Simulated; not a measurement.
Cu₂O₂ (quintet)

```xyz
4

Cu    1.3454   -0.1720    0.0494
Cu   -1.3389    0.1887   -0.1169
O     0.1142    0.2964   -1.2005
O    -0.1206   -0.3130    1.2681
```

Geometry: PBE0-D4/def2-SVP.

Level of theory: UKS PBE0-D4/def2-TZVP.

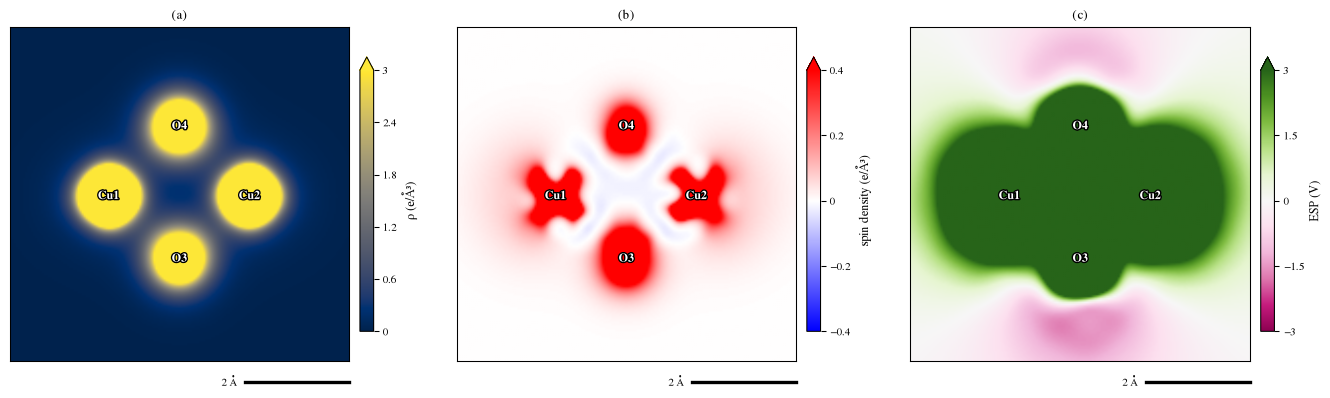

Figure 1. (a) electron density; (b) spin density; (c) molecular electrostatic potential on the molecular plane.

Interpret the plot.

Answer. The section cuts through Cu and O sites. Cu–O (1.82 Å): ρ at the midpoint is about 0.85 e/Å³. Cu–O (1.91 Å): ρ at the midpoint is about 0.67 e/Å³. The unpaired spin (4 electrons) lies mostly on O4 (about 1.1), Cu1 (about 1.1), Cu2 (about 1.1) and O3 (about 0.7), in electrons by Hirshfeld's partition. In this plane, outside the dense part of the molecule, the potential is most negative (−1.7 V) near O3.

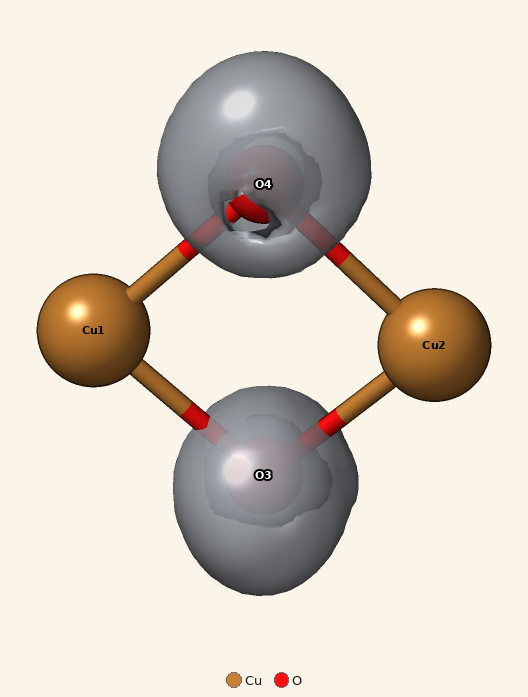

Figure 2. Isosurface of the electron localisation function at 0.75 (grey), seen at a tilt. Core shells and regions of very low density are left out.

What do the ELF domains correspond to?

Answer. At this value the surface marks out two regions wrapped around O (the valence shell of each). Profiles from the grid: Cu–O (1.82 Å): the ELF peaks at about 0.80 in the valence shell of O, 0.6 Å from its nucleus, and is about 0.25 at the midpoint. Cu–O (1.91 Å): the ELF peaks at about 0.90 in the valence shell of O, 0.5 Å from its nucleus, and is about 0.20 at the midpoint.

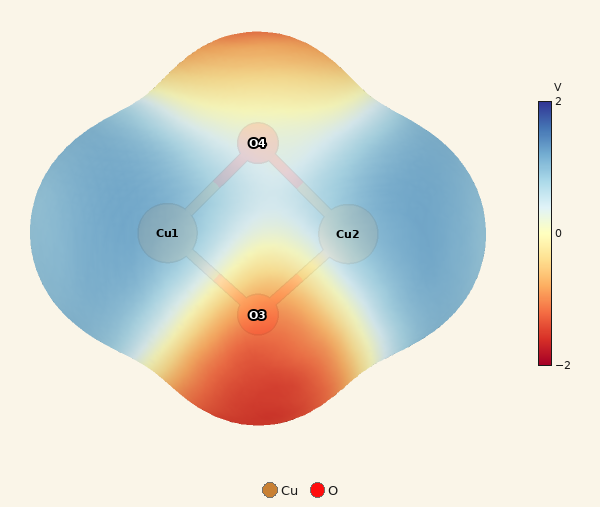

Figure 3. The molecular electrostatic potential painted on the density surface at 0.002 e/bohr³, seen across its widest extent; red is negative and blue positive.

Describe the electrostatic potential map.

Answer. The most negative region (about −1.6 V) lies over O3, the most positive (about +1.2 V) over Cu1 and Cu2. O3 is a likely acceptor of a hydrogen bond.

Timing: the PBE0-D4/def2-TZVP single point behind this (4 atoms in its input) took 5.5 s of wall time on 4 threads of Arm Neoverse V2. The command was `dft run in.yaml --threads 4 --pin off --events-out ev --progress --plain --max-ram 3916MiB`. The host was shared, and the program was a development build.
